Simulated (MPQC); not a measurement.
# SiSe (SMILES [Si][Se]): levels of theory compared

Aim: a comparison of 6 runs (HF/STO-3G, HF/3-21G, HF/def2-SVP, B3LYP/6-31G, PBE0/def2-SVP, B3LYP/pcseg-2) of SiSe. 

The results are computed with MPQC 2.3.1.

2 further runs of the same task are left out: 2 that didn't finish.

## (1) Starting point

The species is SiSe (2 atoms), meant as a singlet with charge 0. SMILES: `[Si][Se]`. Geometry: a GFN2-xTB relaxation, a rough one for these elements and not checked as a minimum.

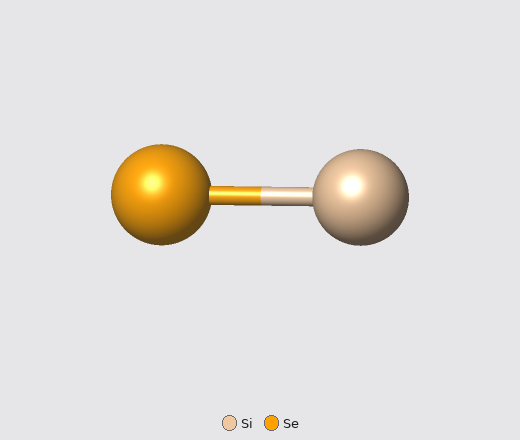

The structure, seen from a chosen angle (silicon light orange, selenium orange).

## (2) Energy and forces at HF/STO-3G (run 1)

Input file input.in:

```
% emacs should use -*- KeyVal -*- mode
molecule<Molecule>: (
    symmetry = c1
    unit = bohr
    { atoms geometry } = {
        Si [ 0.00000000     0.00000000     0.00000000 ]
        Se [ 0.00000000     0.00000000     4.01477984 ]
    }
)
basis<GaussianBasisSet>: (
    name = "STO-3G"
    molecule = $:molecule
    basisdir = "."
    puream = yes
)
mpqc: (
    checkpoint = no
    savestate = no
    restart = no
    do_energy = yes
    do_gradient = yes
    optimize = no
    mole<CLHF>: (
        molecule = $:molecule
        basis = $:basis
        total_charge = 0
        memory = 1000000000
        print_evals = yes
        maxiter = 120
        value_accuracy = 1e-08
        guess_wavefunction<CLHF>: (
            molecule = $:molecule
            total_charge = 0
            memory = 1000000000
            value_accuracy = 1e-3
            basis<GaussianBasisSet>: (
                name = "STO-3G"
                molecule = $:molecule
            )
        )
    )
)
```

The basis set STO-3G is read from a file made from the Basis Set Exchange's data (not shown).

The run is started by

```bash
mpqc -o input.out input.in
```

The program printed:

```text
MPQC: Massively Parallel Quantum Chemistry
[...]
      CLSCF::init: total charge = 0
[...]
      nbasis = 27
[...]
      iter     1 energy = -2657.4592074942 delta = 5.55401e-01
[...]
  LUMO is    25   A =   0.193295
  total scf energy = -2659.1413223056
[...]
Value of the MolecularEnergy: -2659.1413223056
  Gradient of the MolecularEnergy:
      1    0.0000000000
      2   -0.0000000000
      3   -0.0737039911
      4   -0.0000000000
      5    0.0000000000
      6    0.0737039911
  Function Parameters:
    value_accuracy    = 3.812148e-09 (1.000000e-08) (computed)
    gradient_accuracy = 3.812148e-07 (1.000000e-06) (computed)
    hessian_accuracy  = 0.000000e+00 (1.000000e-04)
[...]
      symmetry = c1
[...]
```

Run time: 0.24 s. Hardware: 1 thread of Arm Neoverse V2, shared host.

## (3) Energy and gradient at HF/3-21G (run 2)

Input file mol.in:

```
% emacs should use -*- KeyVal -*- mode
molecule<Molecule>: (
    symmetry = c1
    unit = angstrom
    { atoms geometry } = {
        Si [ 0.000000 0.000000 0.000000 ]
        Se [ 0.000000 0.000000 2.124530 ]
    }
)
basis<GaussianBasisSet>: (
    name = "3-21G"
    molecule = $:molecule
    basisdir = "."
    puream = yes
)
mpqc: (
    checkpoint = no
    savestate = no
    restart = no
    do_energy = yes
    do_gradient = yes
    optimize = no
    mole<CLHF>: (
        molecule = $:molecule
        basis = $:basis
        total_charge = 0
        memory = 1000000000
        print_evals = yes
        maxiter = 120
        value_accuracy = 1e-08
        guess_wavefunction<CLHF>: (
            molecule = $:molecule
            total_charge = 0
            memory = 1000000000
            value_accuracy = 1e-3
            basis<GaussianBasisSet>: (
                name = "3-21G"
                molecule = $:molecule
            )
        )
    )
)
```

The basis set 3-21G is read from a file made from the Basis Set Exchange's data (not shown).

The run is started by

```bash
mpqc mol.in > mol.out
```

The program printed:

```text
MPQC: Massively Parallel Quantum Chemistry
[...]
      CLSCF::init: total charge = 0
[...]
      nbasis = 36
[...]
      iter     1 energy = -2670.6713412258 delta = 5.41363e-01
[...]
  LUMO is    25   A =   0.007774
  total scf energy = -2675.8877150461
[...]
Value of the MolecularEnergy: -2675.8877150461
  Gradient of the MolecularEnergy:
      1   -0.0000000000
      2    0.0000000000
      3   -0.0033778185
      4    0.0000000000
      5   -0.0000000000
      6    0.0033778185
  Function Parameters:
    value_accuracy    = 7.416992e-09 (1.000000e-08) (computed)
    gradient_accuracy = 7.416992e-07 (1.000000e-06) (computed)
    hessian_accuracy  = 0.000000e+00 (1.000000e-04)
[...]
      symmetry = c1
[...]
```

It took 0.38 s on 1 thread of Arm Neoverse V2, shared host.

Runs 3 to 5 aren't shown in full; the table further down has their settings and results.

## (4) Energy and gradient at B3LYP/pcseg-2 (run 6)

Input file run.in:

```
% emacs should use -*- KeyVal -*- mode
molecule<Molecule>: (
   symmetry = c1
   unit = bohr
   { atoms geometry } = {
      Si [ 0.00000000   0.00000000   0.00000000 ]
      Se [ 0.00000000   0.00000000   4.01477984 ]
   }
)
basis<GaussianBasisSet>: (
   name = "pcseg-2"
   molecule = $:molecule
   basisdir = "."
   puream = yes
)
mpqc: (
   checkpoint = no
   savestate = no
   restart = no
   do_energy = yes
   do_gradient = yes
   optimize = no
   mole<CLKS>: (
      molecule = $:molecule
      basis = $:basis
      total_charge = 0
      memory = 1000000000
      print_evals = yes
      maxiter = 120
      value_accuracy = 1e-08
      functional<StdDenFunctional>: ( name = "B3LYP" )
      integrator<RadialAngularIntegrator>: ( grid = xfine )
      guess_wavefunction<CLHF>: (
         molecule = $:molecule
         total_charge = 0
         memory = 1000000000
         value_accuracy = 1e-3
         basis<GaussianBasisSet>: (
            name = "STO-3G"
            molecule = $:molecule
         )
      )
   )
)
```

The basis set pcseg-2 is read from a file made from the Basis Set Exchange's data (not shown).

The run is started by

```bash
mpqc run.in > run.out
```

The program printed:

```text
MPQC: Massively Parallel Quantum Chemistry
[...]
      CLSCF::init: total charge = 0
[...]
      nbasis = 27
[...]
      iter     1 energy = -2657.4592074942 delta = 5.55401e-01
[...]
  WARNING: BeckeIntegrationWeight usually uses the atomic maximum
           probability radius, however this is not available for
[...]
  Integrated electron density error = 0.000026415076
  iter     1 energy = -2689.3410834242 delta = 1.94518e-01
[...]
  Integrated electron density error = 0.000000090232
  iter    12 energy = -2691.1722411096 delta = 2.25743e-07
  Integrated electron density error = 0.000000090231
  iter    13 energy = -2691.1722411096 delta = 7.65746e-08
  Integrated electron density error = 0.000000090233
  iter    14 energy = -2691.1722411096 delta = 3.85155e-08
[...]
  LUMO is    25   A =  -0.101360
  total scf energy = -2691.1722411096
[...]
  Integrated electron density error = 0.000000084078
  Total Gradient:
[...]
Value of the MolecularEnergy: -2691.1722411096
  Gradient of the MolecularEnergy:
      1   -0.0000000000
      2   -0.0000000000
      3   -0.0220992419
      4    0.0000000000
      5    0.0000000000
      6    0.0220992419
  Closed Shell Kohn-Sham (CLKS) Parameters:
    Function Parameters:
      value_accuracy    = 4.163698e-09 (1.000000e-08) (computed)
      gradient_accuracy = 4.163698e-07 (1.000000e-06) (computed)
      hessian_accuracy  = 0.000000e+00 (1.000000e-04)
[...]
        symmetry = c1
[...]
```

Run time: 29 s. Hardware: 1 thread of Arm Neoverse V2, shared host; peak memory 0.5 GiB.

## (5) Overview of the runs

```csv
run,level,starting guess,integration grid,energy (Eh),HOMO energy (eV),LUMO energy (eV),HOMO–LUMO gap (eV),wall time
1,HF/STO-3G,STO-3G,–,-2659.141322,-6.10,5.26,11.36,0.24 s
2,HF/3-21G,3-21G,–,-2675.887715,-9.82,0.21,10.03,0.38 s
3,HF/def2-SVP,STO-3G,–,-2688.398193,-9.70,0.50,10.20,1.4 s
4,B3LYP/6-31G,huckel STO-3G,xfine,-2690.699718,-7.59,-2.87,4.72,6 s
5,PBE0/def2-SVP,huckel STO-3G,xfine,-2690.263624,-7.67,-2.53,5.13,8.7 s
6,B3LYP/pcseg-2,STO-3G,xfine,-2691.172241,-7.44,-2.76,4.68,29 s
```

## (6) What came out

| quantity | value |
| --- | --- |
| run 6: total energy | -2691.17224 Eh |
| run 6: HOMO energy | -7.44 eV |
| run 6: LUMO energy | -2.76 eV |
| run 6: HOMO–LUMO gap | 4.68 eV |
| run 6: largest force on an atom | 1.136 eV/Å |

The HOMO–LUMO gap runs from 4.68 eV (B3LYP/pcseg-2) to 11.36 eV (HF/STO-3G). The two ends differ in method and basis. Totals of different functionals can't be ranked against each other. In run 1 the basis is minimal, so the values are rough. All runs together took 46 s, the longest 29 s.
